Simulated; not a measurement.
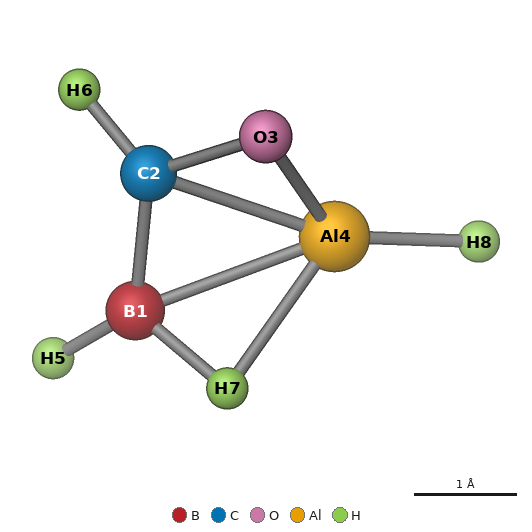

Orthographic view. Distant atoms are faded towards the background colour. Computed geometry: PBE0-D4/def2-TZVP optimisation. No frequency run is at hand to confirm it as a minimum.

Give the geometry as a Z-matrix, atoms in numerical order, with these reference atoms: 2 to 1; 3 to 2, 1; 4 to 3, 2, 1; 5 to 1, 2, 3; 6 to 2, 3, 4; 7 to 1, 5, 2; 8 to 4, 3, 2.

```
B  
C    1   1.476
O    2   1.390   1   120.2
Al   3   1.740   2    79.8   1    37.3
H    1   1.187   2   131.4   3  -170.5
H    2   1.090   3   113.9   4  -134.2
H    1   1.269   5   117.5   2   176.9
H    4   1.564   3   132.1   2   156.7
```

Time and hardware: the PBE0-D4/def2-TZVP run behind this (8 atoms in its input) took 21 s of wall time on 2 threads of Arm Neoverse V2. The host was shared, and the program was a development build.
